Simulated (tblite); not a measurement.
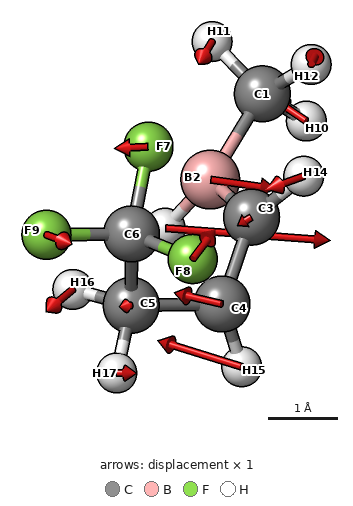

This is a relaxation of C5H8BF3 (charge +1, multiplicity 2). The starting structure is drawn; red arrows show the displacements, at their true length. The two geometries are superimposed by the best rigid fit.

Style: ball-and-stick. Shown from a free direction.

Theory: GFN2-xTB geometry optimisation, gas phase in tblite 0.8.0. 

Question: Atoms of which element are displaced furthest, and by how much?

Answer: Hydrogen: up to 2.43 Å, against 0.98 Å for boron.

Question: What happened in the run?

Answer: The largest move after the best rigid fit is that of an H atom, 2.43 Å. By element the largest moves are H 2.43 Å, B 0.98 Å, C 0.84 Å, F 0.69 Å. Some distances before and after: C–C 1.466 → 1.351 Å, B–C 1.613 → 1.538 Å, C–F 1.372 → 1.323 Å, C–H 1.132 → 1.095 Å. Bond angles that change, for instance: C–B–C 116.8° → 131.4°, C–C–C 117.3° → 126.7°, B–C–H 107.6° → 115.6°. Among other motions, groups turn about B–C by about 100°, B–C by about 75°. After 146 geometry steps the energy has fallen by 47.7 kcal/mol. Cost: 0.61 s on 1 thread of AMD EPYC 9R45 96-Core Processor, on a shared host.
